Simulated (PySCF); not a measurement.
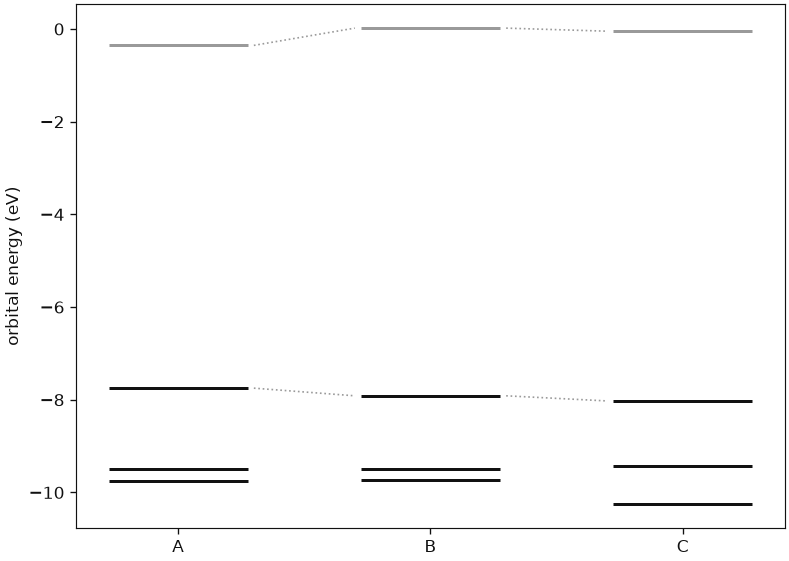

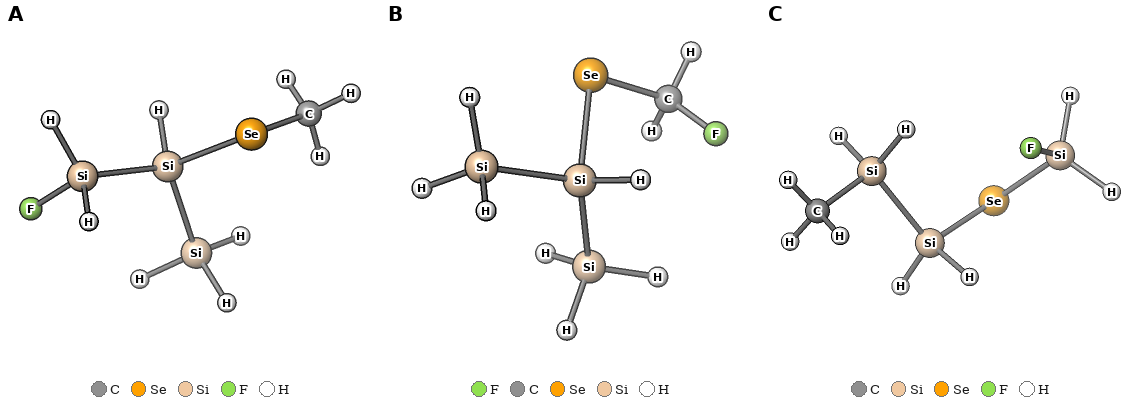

Related molecules: A is CH₉FSeSi₃, SMILES C[Se][Si@@H]([SiH3])[SiH2]F; B is CH₉FSeSi₃, SMILES FC[Se][SiH]([SiH3])[SiH3]; C is CH₉FSeSi₃, SMILES C[SiH2][SiH2][Se][SiH2]F. Frontier orbital energies, CAM-B3LYP/def2-SVPD in PySCF, at a GFN2-xTB geometry (no frequency check); drawn are at most three filled levels and, in grey, the LUMO with any level within 0.03 eV of it; dotted lines join the HOMOs and the LUMOs.

### What does the change do to the frontier levels?

From A to B the HOMO falls by 0.17 eV and the LUMO rises by 0.37 eV, so the separation goes from 7.40 to 7.93 eV. From A to C the HOMO falls by 0.28 eV and the LUMO rises by 0.31 eV, so the separation goes from 7.40 to 7.98 eV.

Caveats, for all or some of the runs: empty levels above zero depend strongly on the basis; one conformer of a flexible molecule; spin-orbit coupling is left out, and with Se it can shift these levels and split any degenerate set; the tight-binding geometry is rougher than a DFT one and adds to the error.

Cost: 3 timed runs behind this (TDDFT CAM-B3LYP/def2-SVPD; inputs of 15 atoms) took 1.8 to 2.1 min of wall time each, on one thread of Arm Neoverse N1. The hosts were shared with other jobs.
